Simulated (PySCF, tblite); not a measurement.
**C₃H₆BFS₂: geometry, infrared bands and NMR shifts**

Aim: predict the infrared bands and NMR shifts of C₃H₆BFS₂ (`FC[C@H]1CSBS1`).

The runs use tblite 0.8.0 and PySCF 2.14.0, with density-fitted response routines of our own; the level of theory stands in each step. All values are computed, except where a source is named. Atoms count from 0, in the outputs and in this text.

**1. The starting structure**

13 atoms, charge 0, multiplicity 1; geometry from: force field or distance geometry start.

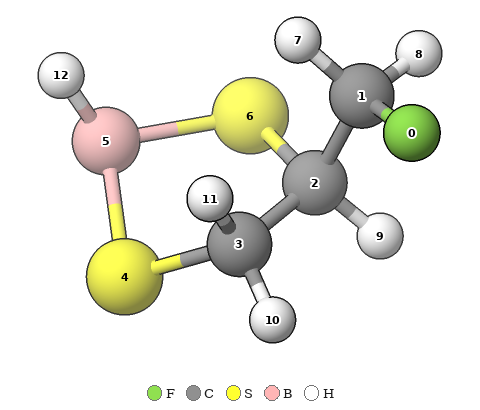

The starting geometry (fluorine green, carbon grey, sulfur yellow, boron pink, hydrogen white), atoms numbered.

**2. Optimising the geometry with GFN2-xTB**

What the job is given:

```
{"job": {"kind": "relax", "xc": "GFN2-xTB", "basis": "xTB"}, "charge": 0, "multiplicity": 1}
F     -1.934100     0.856000     1.304500
C     -1.444900    -0.190500     0.575900
C     -0.501900     0.236300    -0.545100
C      0.625500     0.992200     0.049200
S      2.169400     0.543300    -0.755200
B      1.872600    -1.343900    -0.773200
S      0.049000    -1.287600    -1.309700
H     -0.911100    -0.895400     1.265700
H     -2.279900    -0.724600     0.083100
H     -1.061800     0.913800    -1.235000
H      0.518000     2.086900    -0.064400
H      0.767100     0.755800     1.136800
H      2.127800    -1.941800     0.249700
```

On the command line:

```console
> OMP_NUM_THREADS=1 python probes_run.py task.json out
```

The driver reads the jobs from task.json and runs them one after another.

The program printed:

```text
step      E/eV     max force
  0    -596.38954    3.321
  1    -596.72791    2.753
  2    -597.13118    1.218
  3    -597.27177    1.020
  4    -597.37193    0.909
  5    -597.43316    0.629
  6    -597.47705    0.698
  7    -597.53165    1.018
  8    -597.62335    1.337
  9    -597.71420    1.286
 10    -597.80179    1.058
 11    -597.89352    1.032
 12    -597.96028    0.991
 13    -598.00380    0.765
 14    -598.04952    0.693
 15    -598.08751    0.542
 16    -598.13112    0.532
 17    -598.15549    0.478
 18    -598.19866    0.402
 19    -598.22205    0.323
 20    -598.24049    0.281
 21    -598.25166    0.273
 22    -598.25957    0.270
 23    -598.26408    0.188
 24    -598.26724    0.123
 25    -598.26967    0.097
 26    -598.27113    0.091
 27    -598.27245    0.095
 28    -598.27350    0.078
 29    -598.27441    0.071
 30    -598.27517    0.069
 31    -598.27571    0.053
 32    -598.27608    0.045
 33    -598.27642    0.048
 34    -598.27675    0.048
 35    -598.27702    0.047
 36    -598.27730    0.046
 37    -598.27769    0.058
 38    -598.27833    0.079
 39    -598.27931    0.108
 40    -598.28049    0.123
 41    -598.28159    0.096
 42    -598.28243    0.063
 43    -598.28311    0.083
 44    -598.28378    0.085
 45    -598.28425    0.065
 46    -598.28448    0.038
 47    -598.28459    0.026
 48    -598.28468    0.030
 49    -598.28476    0.030
 50    -598.28482    0.023
 51    -598.28485    0.014
 52    -598.28488    0.016
 53    -598.28492    0.019
 54    -598.28496    0.020
 55    -598.28500    0.018
 56    -598.28504    0.018
 57    -598.28508    0.018
 58    -598.28516    0.025
 59    -598.28528    0.031
 60    -598.28547    0.037
 61    -598.28580    0.054
 62    -598.28638    0.073
 63    -598.28740    0.126
 64    -598.28894    0.172
 65    -598.29174    0.170
 66    -598.29397    0.160
 67    -598.29250    0.281
 68    -598.29755    0.122
 69    -598.29912    0.132
 70    -598.30389    0.144
 71    -598.30656    0.156
 72    -598.30994    0.163
 73    -598.30654    0.258
 74    -598.31337    0.170
 75    -598.31469    0.147
 76    -598.31832    0.068
 77    -598.31978    0.060
 78    -598.32096    0.114
 79    -598.32161    0.102
 80    -598.32228    0.088
 81    -598.32321    0.063
 82    -598.32338    0.055
 83    -598.32371    0.024
 84    -598.32377    0.018
 85    -598.32382    0.017
 86    -598.32385    0.014
 87    -598.32387    0.008
```

Hardware: 1 thread of Arm Neoverse N1, shared host.

Along the way: (not every step is listed)

```csv
step,energy from step 0 (eV),largest force (eV/Å)
0,0.0000,3.3209
1,-0.3384,2.7527
2,-0.7416,1.2176
3,-0.8822,1.0199
4,-0.9824,0.9093
5,-1.0436,0.6294
6,-1.0875,0.6975
7,-1.1421,1.0181
8,-1.2338,1.3371
15,-1.6980,0.5424
22,-1.8700,0.2703
29,-1.8849,0.0715
36,-1.8878,0.0462
43,-1.8936,0.0832
50,-1.8953,0.0231
57,-1.8955,0.0185
64,-1.8994,0.1717
71,-1.9170,0.1557
78,-1.9314,0.1137
82,-1.9338,0.0545
83,-1.9342,0.0238
84,-1.9342,0.0184
85,-1.9343,0.0166
86,-1.9343,0.0144
87,-1.9343,0.0083
```

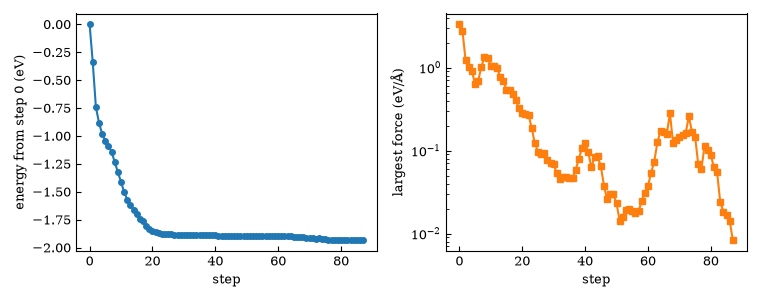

Energy and largest force along the relaxation.

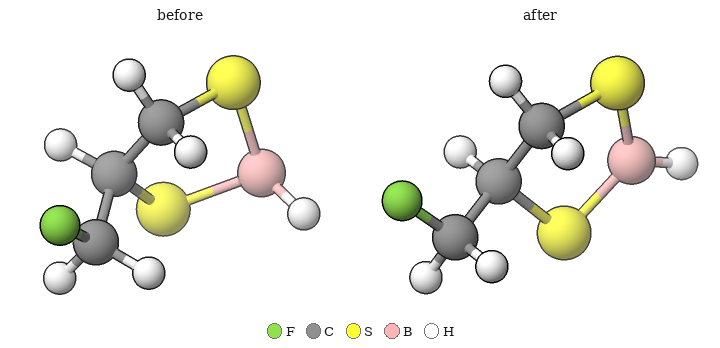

The geometry before (left) and after (right).

Distances of close pairs at the start and the end, largest changes first:

```csv
bond,before (Å),after (Å),change (Å)
S4–B5,1.910,1.771,-0.140
B5–S6,1.902,1.777,-0.125
C2–S6,1.792,1.850,+0.059
B5–H12,1.212,1.161,-0.051
C3–S4,1.798,1.838,+0.040
C2–C3,1.482,1.517,+0.035
C3–H11,1.122,1.092,-0.030
C1–H7,1.121,1.095,-0.027
```

The end geometry stands in the next job.

**3. Infrared spectrum with GFN2-xTB**

What the job is given:

```
{"job": {"kind": "ir", "xc": "GFN2-xTB", "basis": "xTB"}, "charge": 0, "multiplicity": 1}
F     -2.223745     1.227149     0.716796
C     -1.669896    -0.020252     0.579964
C     -0.444516     0.052383    -0.319696
C      0.652687     0.916327     0.272147
S      2.275153     0.506710    -0.487811
B      1.887948    -1.184672    -0.840007
S      0.193917    -1.661943    -0.597346
H     -1.406559    -0.368583     1.583661
H     -2.435425    -0.670370     0.146717
H     -0.737305     0.428849    -1.304852
H      0.459644     1.973801     0.099596
H      0.756068     0.740789     1.345062
H      2.687641    -1.939701    -1.211959
```

The program printed:

```text
mode    cm-1     km/mol
  1      76.2      5.18
  2     100.0      3.65
  3     178.3      3.71
  4     222.2     15.03
  5     326.5      2.77
  6     392.9      1.86
  7     406.9      1.30
  8     434.6      4.34
  9     667.1     58.06
 10     693.5      5.34
 11     733.2      6.67
 12     752.7      2.25
 13     791.1     31.77
 14     878.2      2.72
 15     923.7      9.31
 16     976.7    134.54
 17    1024.0     48.54
 18    1055.1     32.59
 19    1098.0     16.12
 20    1115.6      0.64
 21    1181.0      5.20
 22    1205.3      2.66
 23    1236.5      4.18
 24    1292.8      1.31
 25    1320.0      8.66
 26    1442.1      1.83
 27    1447.8      3.15
 28    2738.9     52.29
 29    2937.1      1.77
 30    2956.2     19.62
 31    2965.7     12.89
 32    2969.9     14.19
 33    3013.5      1.26
```

Which atoms move in the most intense modes:

```csv
cm⁻¹,km/mol,atoms
667,58.1,"H12 73 %, B5 22 %"
791,31.8,"H12 38 %, B5 35 %, S4 13 %"
977,134.5,"H12 52 %, B5 40 %"
1024,48.5,"C1 37 %, F0 26 %, C2 16 %"
1055,32.6,"C1 26 %, C2 14 %, F0 13 %, H10 12 %"
1098,16.1,"H10 27 %, C2 22 %, H9 19 %, C1 19 %"
2739,52.3,H12 92 %
2956,19.6,H7 79 %
```

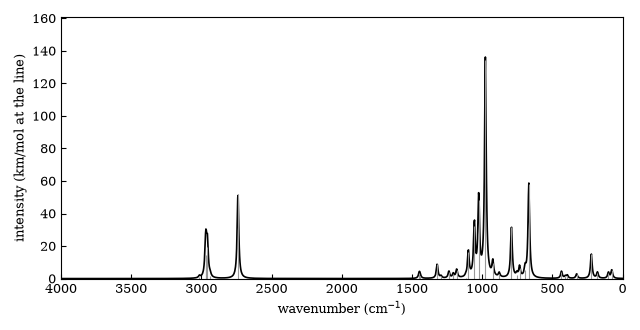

The infrared spectrum from these modes, unscaled. Lines are broadened to a width of 14 cm⁻¹ (Lorentzian).

**4. Nuclear shieldings: PBE0/pcSseg-1**

The job, as its differences from that of step 3:

```diff
@@ -1,2 +1,2 @@
-{"job": {"kind": "ir", "xc": "GFN2-xTB", "basis": "xTB"}, "charge": 0, "multiplicity": 1}
+{"job": {"kind": "nmr", "xc": "PBE0", "basis": "pcSseg-1"}, "charge": 0, "multiplicity": 1}
 F     -2.223745     1.227149     0.716796
```

With the program's defaults for keys left out, this is: GIAO PBE0/pcSseg-1 NMR shielding, non-relativistic, gas phase.

The program printed:

```text
coarse grid: 12400 points
cycle   1  E = -1038.3629177590  dE =  8.917e-01  |g| = 4.445e-01  |ddm| = 3.348e+00
cycle   2  E = -1038.3402397228  dE =  2.268e-02  |g| = 6.164e-01  |ddm| = 8.436e-01
cycle   3  E = -1038.3987263896  dE = -5.849e-02  |g| = 5.062e-02  |ddm| = 4.819e-01
cycle   4  E = -1038.3992001611  dE = -4.738e-04  |g| = 2.110e-02  |ddm| = 6.650e-02
cycle   5  E = -1038.3992980698  dE = -9.791e-05  |g| = 7.119e-03  |ddm| = 2.756e-02
cycle   6  E = -1038.3993107568  dE = -1.269e-05  |g| = 2.150e-03  |ddm| = 1.081e-02
cycle   7  E = -1038.3993118293  dE = -1.072e-06  |g| = 4.087e-04  |ddm| = 2.717e-03
final grid: 112160 points
cycle   8  E = -1038.4503657494  dE = -3.274e-05  |g| = 9.981e-03  |ddm| = 3.088e-02
cycle   9  E = -1038.4503434264  dE =  2.232e-05  |g| = 1.400e-02  |ddm| = 2.087e-02
cycle  10  E = -1038.4503894168  dE = -4.599e-05  |g| = 1.007e-03  |ddm| = 1.291e-02
cycle  11  E = -1038.4503896315  dE = -2.147e-07  |g| = 2.730e-04  |ddm| = 1.303e-03
cycle  12  E = -1038.4503896500  dE = -1.850e-08  |g| = 7.959e-05  |ddm| = 3.265e-04
cycle  13  E = -1038.4503896517  dE = -1.732e-09  |g| = 2.491e-05  |ddm| = 1.040e-04
cycle  14  E = -1038.4503896519  dE = -1.719e-10  |g| = 2.940e-06  |ddm| = 3.246e-05
converged SCF energy = -1038.4503896519

GIAO shielding tensors (ppm)
atom      isotropic    diamagn.    paramagn.     s11        s22        s33       span
  0 F      405.828     472.089     -66.262    371.153    392.990    453.341     82.188
  1 C       98.049     241.164    -143.115     63.271     83.301    147.575     84.304
  2 C      125.352     252.970    -127.617     75.281    141.397    159.379     84.098
  3 C      140.205     250.565    -110.360    100.485    156.776    163.354     62.869
  4 S      391.272    1056.797    -665.525    270.761    347.096    555.960    285.198
  5 B       41.910     196.170    -154.260     -5.180     16.962    113.949    119.130
  6 S      395.815    1057.918    -662.103    298.448    345.912    543.084    244.636
  7 H       27.061      29.060      -1.998     22.587     29.177     29.421      6.833
  8 H       26.454      28.466      -2.013     20.586     28.519     30.256      9.670
  9 H       27.660      32.082      -4.422     23.744     26.577     32.659      8.915
 10 H       28.027      30.570      -2.543     21.793     27.822     34.465     12.673
 11 H       28.863      31.207      -2.344     22.853     28.832     34.904     12.051
 12 H       25.126      27.958      -2.831     24.889     25.187     25.303      0.413
```

Run time: 47 s. Hardware: 1 thread of Arm Neoverse N1, shared host; peak memory 0.74 GiB.

Shifts follow as δ = σ(reference) − σ, with reference shieldings (ppm) from runs at the same level and on the same kind of geometry: ¹H TMS 31.72, ¹³C TMS 186.9, ¹⁹F CFCl3 170.9, ¹¹B BF3·OEt2 100.1, ³³S CS2 504. The references are single molecules in the gas phase, so shifts against H2O, NH3, PH3, H3PO4 or CFCl3 are not on the usual liquid scales and can be off by tens of ppm.

```csv
atoms,environment,σ (ppm),δ (ppm),δ scaled to CDCl3
C1,sp3 CH2 bonded to F,98.0,88.9,84.8
C2,sp3 CH bonded to S,125.4,61.6,53.8
C3,sp3 CH2 bonded to S,140.2,46.7,39.3
H12,"hydrogen on a boron bonded to 2 S, in a 5-membered ring",25.13,6.59,–
H8,hydrogen on an sp3 CH2 bonded to F,26.45,5.26,5.07
H7,hydrogen on an sp3 CH2 bonded to F,27.06,4.66,4.49
H9,hydrogen on an sp3 CH bonded to S,27.66,4.06,3.93
H10,hydrogen on an sp3 CH2 bonded to S,28.03,3.69,3.58
H11,hydrogen on an sp3 CH2 bonded to S,28.86,2.85,2.80
F0,fluorine on an sp3 carbon,405.8,-234.9,–
S4,"sulfur bonded to C, B, in a 5-membered ring",391,112,–
S6,"sulfur bonded to C, B, in a 5-membered ring",396,108,–
B5,"boron bonded to 2 S, H, in a 5-membered ring",41.9,58.2,–
```

The scaled column applies a straight-line fit of computed shieldings to shifts measured in CDCl3, with any fitted terms for Cl, Br or S neighbours, and one for carbons that bear F (root-mean-square error 0.16 ppm for H, 1.9 ppm for C).

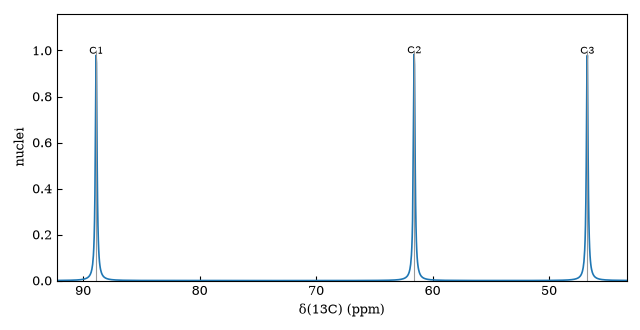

¹³C lines at the computed shifts, without couplings. Lines are broadened to a width of 0.17 ppm (Lorentzian).

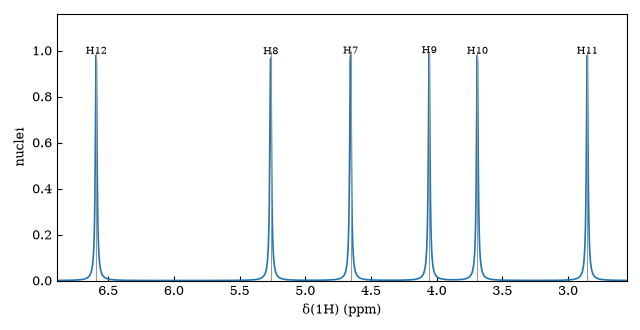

¹H lines at the computed shifts, without couplings. Lines are broadened to a width of 0.01 ppm (Lorentzian).

Charges from the same density, by scheme (e):

```csv
atoms,Mulliken,IAO,Hirshfeld,ESP fit
F0,-0.34,-0.32,-0.12,-0.22
C1,0.26,0.05,0.02,-0.05
C2,-0.47,-0.19,-0.03,-0.07
C3,-0.25,-0.34,-0.07,-0.18
S4,-0.10,0.12,-0.01,-0.20
B5,0.13,-0.24,0.03,0.15
S6,-0.08,0.09,-0.01,-0.22
```

IAO charges:

F0 -0.32; C1 0.05; C2 -0.19; C3 -0.34; S4 0.12; B5 -0.24; S6 0.09; H7 0.14; H8 0.15; H9 0.16; H10 0.18; H11 0.15; H12 0.05

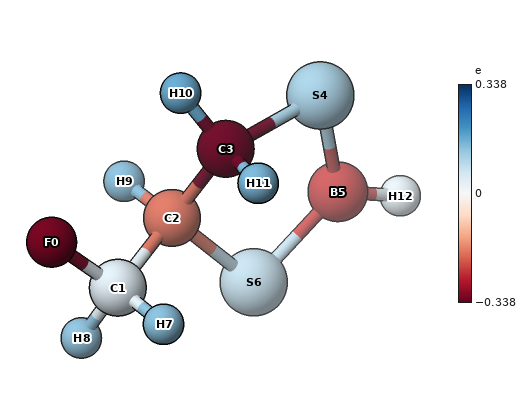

IAO charges, as colours on the atoms.

Mayer bond orders: F0–C1 0.89, C1–C2 0.99, C2–C3 0.96, C3–S4 1.00, S4–B5 1.21, B5–S6 1.18, S6–C2 1.00.

Ring of atoms C2, C3, S4, B5, S6: NICS(0) -6.1, NICS(1) -4.4, NICS(1)zz -1.6 ppm (means of both faces).

The fields below are evaluated on a grid from the run's orbitals.

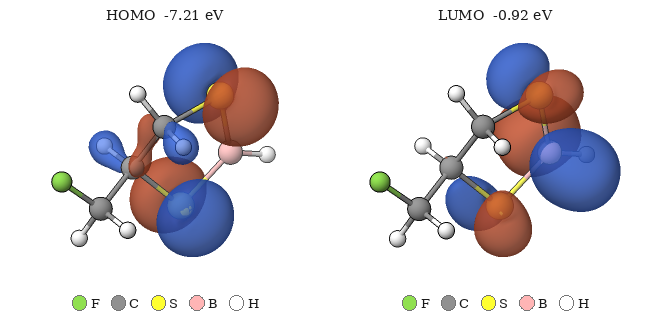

Frontier orbitals at PBE0/pcSseg-1; each surface holds 70 % of the orbital's density, blue and red mark the sign.

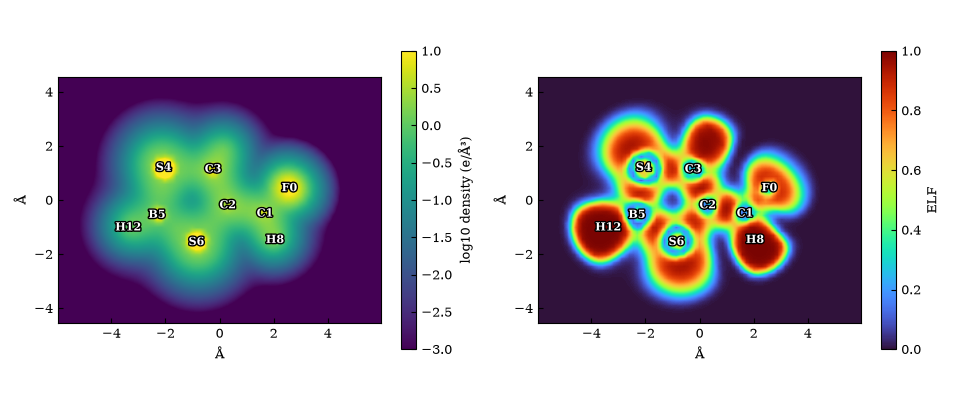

Density (left) and ELF (right) in a plane through or near 9 of the atoms.

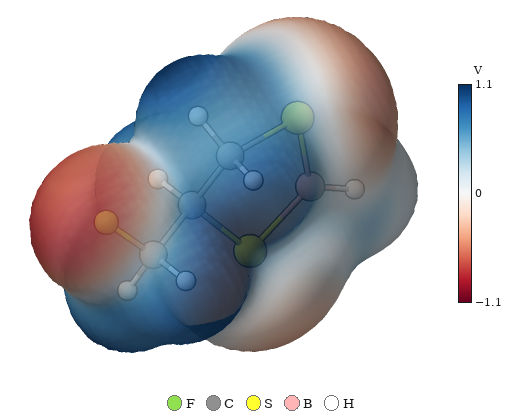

The potential that a unit positive charge feels on the 0.002 e/bohr³ surface, from -0.76 V near F0 to 1.10 V near H11.

**5. Summary of results**

```
                                   quantity                                   value
  strongest single infrared mode (GFN2-xTB)                    977 cm⁻¹, 135 km/mol
               zero-point energy (GFN2-xTB)                           56.5 kcal/mol
     ¹³C shifts against TMS (PBE0/pcSseg-1)                    88.9, 61.6, 46.7 ppm
      ¹H shifts against TMS (PBE0/pcSseg-1)  6.59, 5.26, 4.66, 4.06, 3.69, 2.85 ppm
   ¹⁹F shifts against CFCl3 (PBE0/pcSseg-1)                              -234.9 ppm
     ³³S shifts against CS2 (PBE0/pcSseg-1)                            112, 108 ppm
¹¹B shifts against BF3·OEt2 (PBE0/pcSseg-1)                                58.2 ppm
      surface potential, least and greatest                      -0.76 V and 1.10 V
```

The optimisation took 87 steps and gained 1.934 eV; among the close pairs (by a distance rule), S4–B5 changed most, from 1.910 to 1.771 Å. All 33 modes are real, so the xTB geometry is a minimum. The strongest single mode, at 977 cm⁻¹, moves mainly H12 and B5. Unscaled tight-binding wavenumbers are off by several per cent, some by more. Its intensities can rank the bands wrongly. At PBE0/pcSseg-1: Shielding is most anisotropic at S4 (span 285 ppm, paramagnetic term -666 ppm). By nearest atom (PBE0/pcSseg-1), the HOMO sits on S4, S6 about 42 % each and the LUMO on B5 48 %; S4, S6 about 15 % each.
